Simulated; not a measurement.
**Geometry relaxation, with input and output: BH₄SCl**

- system: BH₄SCl
- method: RKS PBE/cc-pVDZ

It belongs to a series of runs on one base structure; here: end point B relaxed.

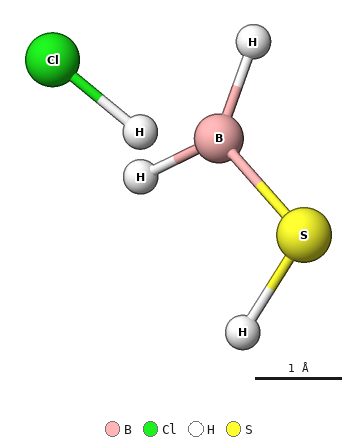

*The structure as given in the input (ball-and-stick view, seen at a tilt).*

## The input
```yaml
crystal:
  periodic: [false, false, false]
  atoms:
    - { symbol: B, position_ang: [0.065891, -0.504533, -0.325012] }
    - { symbol: Cl, position_ang: [-0.121471, 0.224982, 2.644615] }
    - { symbol: H, position_ang: [1.057033, 0.180481, -0.405925] }
    - { symbol: H, position_ang: [-1.060477, -0.106237, -0.503828] }
    - { symbol: S, position_ang: [0.364587, -2.321714, -0.074195] }
    - { symbol: H, position_ang: [-0.946315, -2.720966, -0.11252] }
    - { symbol: H, position_ang: [0.122954, -1.000913, 2.150265] }
basis:
  gaussian: { orbitals: cc-pVDZ }
hamiltonian:
  xc: pbe
relax:
  f_tol: 0.03
  max_steps: 50
```

Hardware: 1 thread of Arm Neoverse V2, 24 GiB of memory available, shared host.

Command:
```bash
dft run input.yaml --threads 1 --pin off --max-ram 2048MiB --backend cpu --events-out ev --progress --plain --runs-dir out
```

## Log
```
The last accepted step is kept in [file] (removed where the run ends without a failure and the disk answers)
Engine: dft, aarch64-unknown-linux-gnu
Functional definition: PBE
  parameter kappa = 0.804
  parameter beta = 0.06672455060314922
  exchange = pbe_x(kappa = kappa, mu = beta*pi^2/3)
  correlation = pbe_c(beta = beta)
901 factors; their error is unknown
mean field evaluation 1: about -24086.7285 eV, gradient 2.3e1 eV
mean field evaluation 2: about -24085.2779 eV, gradient 3.0e1 eV
mean field evaluation 4: about -24088.7409 eV, gradient 1.6e0 eV
mean field evaluation 8: about -24088.7017 eV, gradient 2.2e-2 eV
mean field -24088.70169275 eV, -885.2434593000 hartree, gradient 2.9e-5 eV, S^2 0.000000; 0 other end points of the search recorded, 0 dependent functions left out
the calculation of the forces begins
reference -24088.70172385 eV, -885.2434604429 hartree; 21, 21 occupied and 49, 49 virtual orbitals, 901 factors
relax step   1: F+E_penalty+E_count = -24088.70169275 eV  Δ(F+E_penalty+E_count) = +0.000e0 eV  max|allowed force component| = 9.458e-1 eV/Å  Δτ_max = 0.0000 Å  (25 SCF iters, accepted)
these checks for a lower state are left out or cut short: starts, cluster_reference, orbital_swaps, neighbouring_geometries, increment
901 factors; their error is unknown
mean field evaluation 16: about -24088.6190 eV, gradient 5.3e0 eV
mean field -24088.73507344 eV, -885.2446860179 hartree, gradient 2.1e-5 eV, S^2 0.000000; 0 other end points of the search recorded, 0 dependent functions left out
[... from here on the field's lines of each further geometry are left out, up to the last ...]
relax step   2: F+E_penalty+E_count = -24088.73507344 eV  Δ(F+E_penalty+E_count) = -3.338e-2 eV  max|allowed force component| = 7.426e-1 eV/Å  Δτ_max = 0.1950 Å  (28 SCF iters, accepted)
relax step   3: F+E_penalty+E_count = -24088.76161883 eV  Δ(F+E_penalty+E_count) = -2.655e-2 eV  max|allowed force component| = 5.507e-1 eV/Å  Δτ_max = 0.0986 Å  (28 SCF iters, accepted)
relax step   4: F+E_penalty+E_count = -24088.77121367 eV  Δ(F+E_penalty+E_count) = -9.595e-3 eV  max|allowed force component| = 3.239e-1 eV/Å  Δτ_max = 0.1828 Å  (27 SCF iters, accepted)
relax step   5: F+E_penalty+E_count = -24088.76303719 eV  Δ(F+E_penalty+E_count) = +8.176e-3 eV  max|allowed force component| = 7.463e-1 eV/Å  Δτ_max = 0.1967 Å  (33 SCF iters, rejected (line search))
relax step   6: F+E_penalty+E_count = -24088.78068516 eV  Δ(F+E_penalty+E_count) = -9.471e-3 eV  max|allowed force component| = 1.601e-1 eV/Å  Δτ_max = 0.0983 Å  (27 SCF iters, accepted)
relax step   7: F+E_penalty+E_count = -24088.78159212 eV  Δ(F+E_penalty+E_count) = -9.070e-4 eV  max|allowed force component| = 3.067e-1 eV/Å  Δτ_max = 0.0975 Å  (28 SCF iters, accepted)
relax step   8: F+E_penalty+E_count = -24088.78213350 eV  Δ(F+E_penalty+E_count) = -5.414e-4 eV  max|allowed force component| = 2.480e-1 eV/Å  Δτ_max = 0.0330 Å  (27 SCF iters, accepted)
relax step   9: F+E_penalty+E_count = -24088.78577744 eV  Δ(F+E_penalty+E_count) = -3.644e-3 eV  max|allowed force component| = 7.545e-2 eV/Å  Δτ_max = 0.0754 Å  (26 SCF iters, accepted)
relax step  10: F+E_penalty+E_count = -24088.78681511 eV  Δ(F+E_penalty+E_count) = -1.038e-3 eV  max|allowed force component| = 7.249e-2 eV/Å  Δτ_max = 0.0408 Å  (27 SCF iters, accepted)
relax step  11: F+E_penalty+E_count = -24088.78755357 eV  Δ(F+E_penalty+E_count) = -7.385e-4 eV  max|allowed force component| = 6.328e-2 eV/Å  Δτ_max = 0.0514 Å  (26 SCF iters, accepted)
relax step  12: F+E_penalty+E_count = -24088.78785032 eV  Δ(F+E_penalty+E_count) = -2.968e-4 eV  max|allowed force component| = 9.156e-2 eV/Å  Δτ_max = 0.0675 Å  (27 SCF iters, accepted)
relax step  13: F+E_penalty+E_count = -24088.78553745 eV  Δ(F+E_penalty+E_count) = +2.313e-3 eV  max|allowed force component| = 2.313e-1 eV/Å  Δτ_max = 0.1071 Å  (27 SCF iters, rejected (line search))
relax step  14: F+E_penalty+E_count = -24088.78848350 eV  Δ(F+E_penalty+E_count) = -6.332e-4 eV  max|allowed force component| = 9.220e-2 eV/Å  Δτ_max = 0.0529 Å  (27 SCF iters, accepted)
relax step  15: F+E_penalty+E_count = -24088.78872984 eV  Δ(F+E_penalty+E_count) = -2.463e-4 eV  max|allowed force component| = 8.205e-2 eV/Å  Δτ_max = 0.0241 Å  (28 SCF iters, accepted)
relax step  16: F+E_penalty+E_count = -24088.78903258 eV  Δ(F+E_penalty+E_count) = -3.027e-4 eV  max|allowed force component| = 5.527e-2 eV/Å  Δτ_max = 0.0421 Å  (27 SCF iters, accepted)
relax step  17: F+E_penalty+E_count = -24088.78923067 eV  Δ(F+E_penalty+E_count) = -1.981e-4 eV  max|allowed force component| = 4.841e-2 eV/Å  Δτ_max = 0.0386 Å  (27 SCF iters, accepted)
relax step  18: F+E_penalty+E_count = -24088.78934111 eV  Δ(F+E_penalty+E_count) = -1.104e-4 eV  max|allowed force component| = 5.087e-2 eV/Å  Δτ_max = 0.0183 Å  (28 SCF iters, accepted)
relax step  19: F+E_penalty+E_count = -24088.78940538 eV  Δ(F+E_penalty+E_count) = -6.427e-5 eV  max|allowed force component| = 3.728e-2 eV/Å  Δτ_max = 0.0148 Å  (28 SCF iters, accepted)
relax step  20: F+E_penalty+E_count = -24088.78942865 eV  Δ(F+E_penalty+E_count) = -2.328e-5 eV  max|allowed force component| = 3.279e-2 eV/Å  Δτ_max = 0.0199 Å  (28 SCF iters, accepted)
the calculation of the forces begins
reference -24088.78949487 eV, -885.2466859683 hartree; 21, 21 occupied and 49, 49 virtual orbitals, 901 factors
relax step  21: F+E_penalty+E_count = -24088.78946238 eV  Δ(F+E_penalty+E_count) = -3.372e-5 eV  max|allowed force component| = 2.190e-2 eV/Å  Δτ_max = 0.0063 Å  (23 SCF iters, accepted)
901 factors; their error is unknown
mean field evaluation 160: about -24088.7515 eV, gradient 5.2e0 eV
```

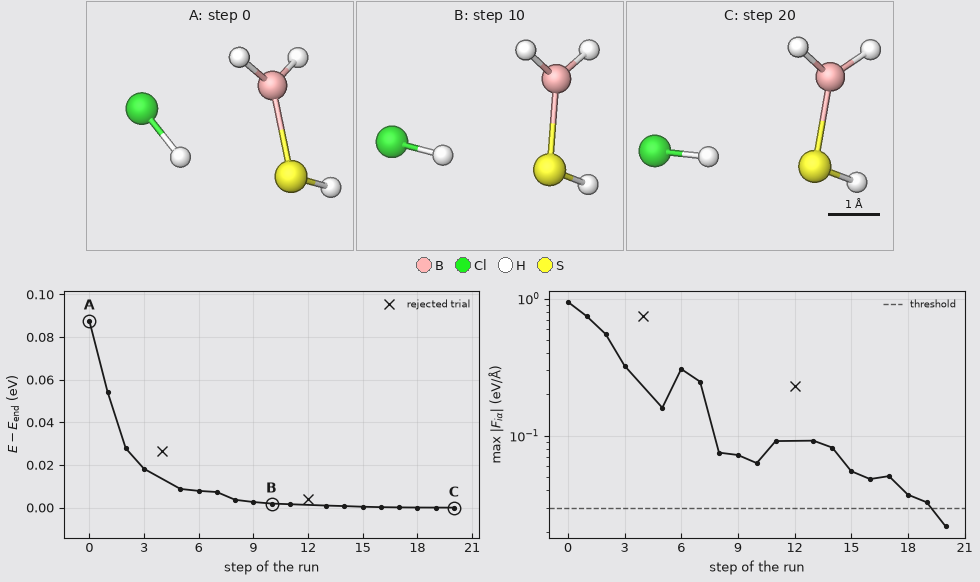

*Frames of the relaxation (ball-and-stick view, seen at a tilt) above the curves, on which the letters mark them (the first geometry is step 0 here and step 1 in the log).*

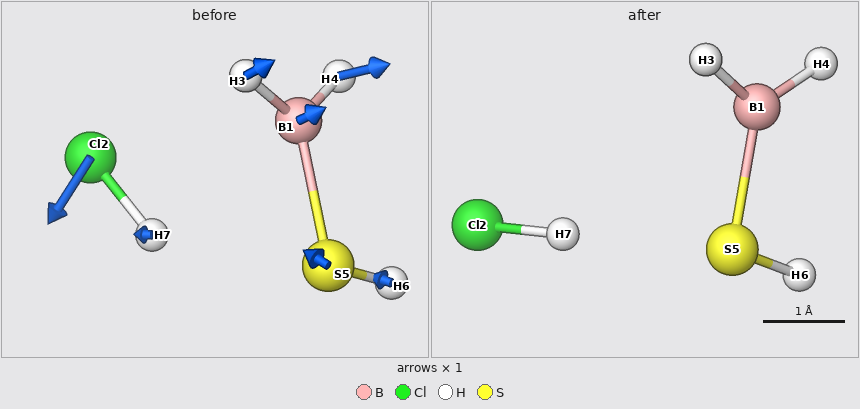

*Before (left) and after (right) the relaxation, at one scale (ball-and-stick view, seen at a tilt). The blue arrows give the displacements, at true length.*

Cl2 moves most after the best rigid fit: 1.05 Å. Largest moves by element: Cl 1.05 Å, H 0.78 Å, B 0.44 Å, S 0.43 Å. Among the contacts that change: B1–S5 1.859 → 1.794 Å, Cl2–H7 1.344 → 1.315 Å. The energy falls by 0.088 eV in 20 geometry steps. The largest force component goes from 0.95 to 0.022 eV/Å. The line search rejected the trial steps at points 4, 12 (counted from 0) and went back. (Atoms are counted from 1 in the order of the input.)

```
mean field -24088.78946238 eV, -885.2466847744 hartree, gradient 7.1e-6 eV, S^2 0.000000; 1 other end points of the search recorded, 0 dependent functions left out
the calculation of the forces begins
reference -24088.78949487 eV, -885.2466859683 hartree; 21, 21 occupied and 49, 49 virtual orbitals, 901 factors
Total energy: -24088.78949487 eV, -885.2466859683 hartree
Atom 0 at     0.071504    -0.505459    -0.764369 Å, force    -0.021902     0.003320    -0.009575 eV/Å
Atom 1 at    -0.097089    -0.299810     3.546514 Å, force    -0.001895     0.005326     0.011232 eV/Å
Atom 2 at     1.053323     0.192971    -0.867311 Å, force     0.002013     0.001901    -0.000373 eV/Å
Atom 3 at    -0.994644    -0.247114    -1.272183 Å, force     0.020167    -0.003514     0.008454 eV/Å
Atom 4 at     0.301624    -1.997884     0.204298 Å, force    -0.016823    -0.007193    -0.001544 eV/Å
Atom 5 at    -0.970538    -2.503449     0.135695 Å, force     0.016422     0.004885     0.001613 eV/Å
Atom 6 at     0.118023    -0.888154     2.390755 Å, force     0.002018    -0.004726    -0.009806 eV/Å
Dipole moment:    -0.127933    -0.263750    -0.417871 e Å
```

## Trajectory as extended XYZ (Å, eV, eV/Å), 14 of the 21 frames kept, from step=1 to step=21
```
7
Properties=species:S:1:pos:R:3:forces:R:3 step=1 energy=-24088.70169
B     0.0659   -0.5045   -0.3250    0.0971  -0.9099  -0.0688
Cl   -0.1215    0.2250    2.6446    0.1330  -0.7105  -0.2104
H     1.0570    0.1805   -0.4059    0.0265  -0.0235   0.0509
H    -1.0605   -0.1062   -0.5038    0.0191   0.0034   0.0279
S     0.3646   -2.3217   -0.0742   -0.1966   0.9458  -0.0751
H    -0.9463   -2.7210   -0.1125    0.0514  -0.0026   0.0222
H     0.1230   -1.0009    2.1503   -0.1305   0.6972   0.2533
7
Properties=species:S:1:pos:R:3:forces:R:3 step=3 energy=-24088.76162
B     0.0702   -0.5285   -0.4329    0.0086  -0.0916  -0.0294
Cl   -0.1467    0.1234    2.9182    0.1435  -0.5507  -0.3898
H     1.0692    0.1490   -0.5033   -0.0223   0.0230  -0.0033
H    -1.0522   -0.1244   -0.6210    0.0300   0.0437  -0.0129
S     0.3585   -2.2637   -0.0480   -0.0265   0.0711   0.0156
H    -0.9442   -2.6873   -0.0581    0.0075  -0.0302   0.0131
H     0.1276   -0.9174    2.1185   -0.1408   0.5346   0.4066
7
Properties=species:S:1:pos:R:3:forces:R:3 step=4 energy=-24088.77121
B     0.0766   -0.5208   -0.5525   -0.0312   0.0855   0.2554
Cl   -0.1563    0.0125    3.0632    0.0829  -0.3061  -0.2321
H     1.0719    0.1611   -0.6371   -0.0025  -0.0194  -0.0789
H    -1.0420   -0.1145   -0.7591    0.0255  -0.0263  -0.1297
S     0.3555   -2.1924    0.0431    0.0108  -0.0589  -0.0941
H    -0.9387   -2.6419    0.0264   -0.0027   0.0014   0.0309
H     0.1153   -0.9529    2.1894   -0.0827   0.3239   0.2486
7
Properties=species:S:1:pos:R:3:forces:R:3 step=6 energy=-24088.78069
B     0.0751   -0.5112   -0.5728   -0.0526   0.0347   0.0321
Cl   -0.1595   -0.0392    3.1256    0.0402  -0.1447  -0.1052
H     1.0695    0.1709   -0.6701   -0.0057  -0.0216  -0.0364
H    -1.0368   -0.1271   -0.8564    0.0561  -0.0187   0.0054
S     0.3541   -2.1740    0.0475   -0.0230  -0.0017   0.0268
H    -0.9446   -2.6116    0.0820    0.0198  -0.0080  -0.0387
H     0.1244   -0.9567    2.2177   -0.0347   0.1601   0.1160
7
Properties=species:S:1:pos:R:3:forces:R:3 step=7 energy=-24088.78159
B     0.0771   -0.5170   -0.5885   -0.0446   0.0386   0.0156
Cl   -0.1684   -0.0926    3.2066    0.0920  -0.2356  -0.2969
H     1.0735    0.1601   -0.7026   -0.0044  -0.0253  -0.0114
H    -1.0323   -0.1297   -0.8759    0.0442  -0.0313  -0.0054
S     0.3498   -2.1670    0.0667   -0.0101   0.0170  -0.0040
H    -0.9467   -2.6122    0.0821    0.0140   0.0091  -0.0046
H     0.1293   -0.8904    2.1851   -0.0911   0.2275   0.3067
7
Properties=species:S:1:pos:R:3:forces:R:3 step=9 energy=-24088.78578
B     0.0759   -0.5109   -0.6323   -0.0235  -0.0755   0.0347
Cl   -0.1627   -0.1545    3.2852    0.0167  -0.0375  -0.0560
H     1.0709    0.1620   -0.7499    0.0527   0.0226  -0.0256
H    -1.0249   -0.1430   -0.9639   -0.0190  -0.0097   0.0053
S     0.3473   -2.1354    0.0882   -0.0290   0.0639   0.0085
H    -0.9479   -2.5836    0.1201    0.0146   0.0049  -0.0319
H     0.1236   -0.8835    2.2259   -0.0125   0.0313   0.0649
7
Properties=species:S:1:pos:R:3:forces:R:3 step=10 energy=-24088.78681
B     0.0755   -0.5087   -0.6506   -0.0140  -0.0599   0.0245
Cl   -0.1690   -0.1632    3.3133    0.0114  -0.0210  -0.0235
H     1.0728    0.1623   -0.7797    0.0129   0.0033  -0.0108
H    -1.0261   -0.1470   -0.9920    0.0158  -0.0198   0.0130
S     0.3455   -2.1218    0.0972   -0.0307   0.0725  -0.0093
H    -0.9485   -2.5735    0.1217    0.0135   0.0072  -0.0195
H     0.1320   -0.8970    2.2635   -0.0090   0.0178   0.0255
7
Properties=species:S:1:pos:R:3:forces:R:3 step=12 energy=-24088.78785
B     0.0757   -0.5037   -0.6984    0.0416  -0.0830  -0.0044
Cl   -0.1559   -0.2234    3.4149    0.0126  -0.0304  -0.0447
H     1.0744    0.1634   -0.8510   -0.0317  -0.0004   0.0226
H    -1.0211   -0.1743   -1.0854    0.0179  -0.0080   0.0181
S     0.3398   -2.0748    0.1383   -0.0375   0.0916  -0.0407
H    -0.9496   -2.5387    0.1370    0.0059   0.0021   0.0072
H     0.1190   -0.8975    2.3180   -0.0089   0.0281   0.0419
7
Properties=species:S:1:pos:R:3:forces:R:3 step=13 energy=-24088.78554 accepted=F
B     0.0779   -0.5082   -0.7627    0.0129  -0.0833   0.2313
Cl   -0.1536   -0.2908    3.4980    0.0435  -0.0827  -0.1478
H     1.0682    0.1757   -0.8904   -0.0118  -0.0308  -0.0470
H    -1.0131   -0.2044   -1.1879    0.0482  -0.0526  -0.0306
S     0.3268   -2.0240    0.1868   -0.0580   0.1726  -0.1593
H    -0.9589   -2.4973    0.1688    0.0097  -0.0079   0.0081
H     0.1349   -0.9000    2.3609   -0.0445   0.0846   0.1454
7
Properties=species:S:1:pos:R:3:forces:R:3 step=15 energy=-24088.78873
B     0.0760   -0.5046   -0.7278    0.0141  -0.0790   0.0552
Cl   -0.1415   -0.2654    3.4615    0.0034  -0.0042  -0.0068
H     1.0678    0.1745   -0.8608   -0.0013   0.0021  -0.0055
H    -1.0124   -0.2012   -1.1547    0.0048  -0.0021  -0.0036
S     0.3282   -2.0442    0.1683   -0.0242   0.0821  -0.0482
H    -0.9579   -2.5165    0.1519    0.0048  -0.0033  -0.0019
H     0.1220   -0.8916    2.3350   -0.0015   0.0044   0.0107
7
Properties=species:S:1:pos:R:3:forces:R:3 step=16 energy=-24088.78903
B     0.0758   -0.5058   -0.7424   -0.0160  -0.0553   0.0533
Cl   -0.1288   -0.2811    3.4933    0.0080  -0.0149  -0.0301
H     1.0633    0.1805   -0.8639    0.0126   0.0053  -0.0120
H    -1.0072   -0.2173   -1.1933    0.0091   0.0006  -0.0086
S     0.3199   -2.0292    0.1799   -0.0133   0.0524  -0.0317
H    -0.9628   -2.5101    0.1485    0.0065  -0.0017  -0.0032
H     0.1220   -0.8859    2.3513   -0.0068   0.0136   0.0323
7
Properties=species:S:1:pos:R:3:forces:R:3 step=18 energy=-24088.78934
B     0.0738   -0.5054   -0.7572   -0.0509  -0.0159   0.0029
Cl   -0.1086   -0.2933    3.5296    0.0081  -0.0187  -0.0359
H     1.0569    0.1886   -0.8671    0.0159   0.0118  -0.0054
H    -0.9997   -0.2384   -1.2455    0.0323  -0.0006   0.0055
S     0.3079   -2.0076    0.1966   -0.0159   0.0002  -0.0059
H    -0.9683   -2.5045    0.1392    0.0183   0.0047   0.0019
H     0.1204   -0.8884    2.3777   -0.0078   0.0185   0.0369
7
Properties=species:S:1:pos:R:3:forces:R:3 step=19 energy=-24088.78940
B     0.0724   -0.5047   -0.7590   -0.0373  -0.0135  -0.0201
Cl   -0.1026   -0.2975    3.5375    0.0028  -0.0061  -0.0125
H     1.0553    0.1906   -0.8670    0.0086   0.0108   0.0017
H    -0.9970   -0.2434   -1.2592    0.0281   0.0012   0.0141
S     0.3049   -2.0029    0.2006   -0.0193  -0.0035   0.0010
H    -0.9696   -2.5037    0.1380    0.0196   0.0050   0.0015
H     0.1189   -0.8873    2.3826   -0.0026   0.0061   0.0143
7
Properties=species:S:1:pos:R:3:forces:R:3 step=21 energy=-24088.78946
B     0.0715   -0.5055   -0.7644   -0.0219   0.0033  -0.0096
Cl   -0.0971   -0.2998    3.5465   -0.0019   0.0053   0.0112
H     1.0533    0.1930   -0.8673    0.0020   0.0019  -0.0004
H    -0.9946   -0.2471   -1.2722    0.0202  -0.0035   0.0085
S     0.3016   -1.9979    0.2043   -0.0168  -0.0072  -0.0015
H    -0.9705   -2.5034    0.1357    0.0164   0.0049   0.0016
H     0.1180   -0.8882    2.3908    0.0020  -0.0047  -0.0098
```

## Summary

| quantity | value |
| --- | --- |
| outcome | converged |
| total energy | −24088.7895 eV |
| mean-field energy | −24088.7895 eV |
| largest force (length of the vector) at the end | 0.024 eV/Å |
| wall time | 38 s |
| peak memory | 0.13 GiB |
